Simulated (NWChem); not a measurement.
Energy and gradient calculation, with input and output: CH₃FSSi

CH₃FSSi, computed with HF/STO-3G, RHF (NWChem 7.3.0).

The geometry comes from this level: PBE0-D4/def2-TZVP.

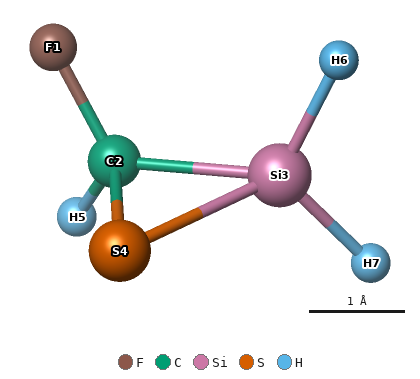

*The structure as given in the input (ball-and-stick view, seen at a tilt; atoms are numbered from 1 in the order of the input).*

## Input
```python
from ase import Atoms
from ase.calculators.nwchem import NWChem

molecule = Atoms(['F', 'C', 'Si', 'S', 'H', 'H', 'H'], positions=[
    [-1.909000, 0.103100, 0.435700],
    [-0.813100, 0.144100, -0.378100],
    [0.883100, -0.025600, 0.355100],
    [-0.085400, -1.497300, -0.777900],
    [-1.031700, 0.735800, -1.262900],
    [0.977500, -0.211900, 1.817300],
    [2.039800, 0.683800, -0.235000],
])

calc = NWChem(
    label='mol',
    theory='scf',
    memory='2200 mb',
    basis='STO-3G',
    basispar='spherical bse',
    scf={'nopen': '0', 'rhf': None, 'thresh': '1e-08', 'maxiter': '80'},
)
molecule.calc = calc

forces = molecule.get_forces()
print("Total energy (eV):", round(molecule.get_potential_energy(), 6))
print("forces (eV/A):")
for s, f in zip(molecule.symbols, forces):
    print(f"{s:2s} {f[0]:10.5f} {f[1]:10.5f} {f[2]:10.5f}")
print("dipole (e A):", molecule.get_dipole_moment().round(4))
```

## File mol.nwi
```
title "mol"

permanent_dir mol

scratch_dir mol

start mol

geometry units angstrom nocenter noautosym noautoz
  F  -1.9090000000000000e+00 1.0310000000000000e-01 4.3569999999999998e-01
  C  -8.1310000000000004e-01 1.4410000000000001e-01 -3.7809999999999999e-01
  Si 8.8310000000000000e-01 -2.5600000000000001e-02 3.5510000000000003e-01
  S  -8.5400000000000004e-02 -1.4973000000000001e+00 -7.7790000000000004e-01
  H  -1.0317000000000001e+00 7.3580000000000001e-01 -1.2628999999999999e+00
  H  9.7750000000000004e-01 -2.1190000000000001e-01 1.8172999999999999e+00
  H  2.0398000000000001e+00 6.8379999999999996e-01 -2.3499999999999999e-01
end

memory 2200 mb

basis spherical bse noprint
   * library STO-3G
end

scf
  nopen 0
  rhf
  thresh 1e-08
  maxiter 80
end

task scf gradient
```

Launch command:
```bash
export ASE_NWCHEM_COMMAND="nwchem PREFIX.nwi > PREFIX.nwo"
python run.py
```

## Output
```
Total energy (eV): -22202.694672
forces (eV/A):
F    -0.73117    0.11251    0.52857
C     0.74279   -0.81139   -0.18671
Si    0.86862    0.02242    0.23459
S     0.28750    0.66643    0.49129
H     0.22127    0.42166   -0.19391
H    -0.10536    0.23253   -1.49720
H    -1.28365   -0.64411    0.62339
dipole (e A): [0.3997 0.2365 0.0748]
```

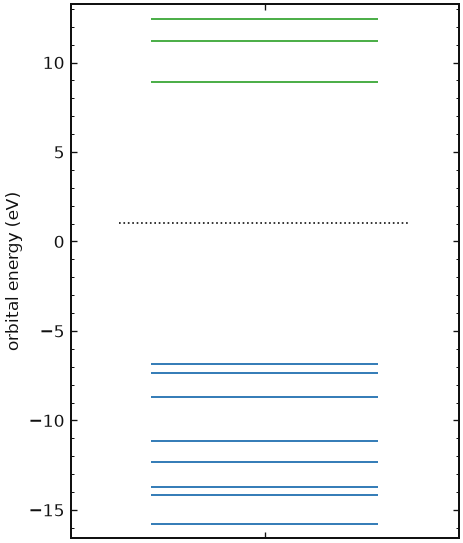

*Orbital energies near the frontier; the dotted line parts filled from empty levels, and levels within 0.02 eV of each other stand side by side.*

Highest filled −6.87 eV, lowest empty 8.91 eV, 15.78 eV apart.

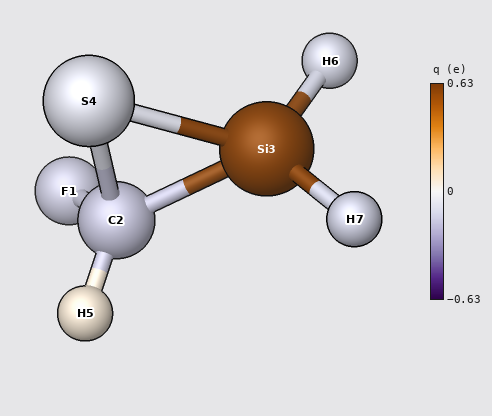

*Mulliken charges, as the colour of each atom (ball-and-stick view, seen at a tilt; atoms are numbered from 1 in the order of the input).*

By element: F −0.16, C −0.17, Si +0.60, S −0.08 and H −0.13 to +0.06 e.

## Key numbers

```csv
quantity,value
outcome,converged
total energy,−815.933986 hartree
basis functions,31
largest force,1.566 eV/Å
HOMO,−6.87 eV
LUMO,8.91 eV
dipole moment,2.26 D
hardware,"1 thread of Intel Xeon (Sapphire Rapids), 16 GiB of memory available, shared host"
wall time,3.3 s
peak memory,0.099 GiB
```
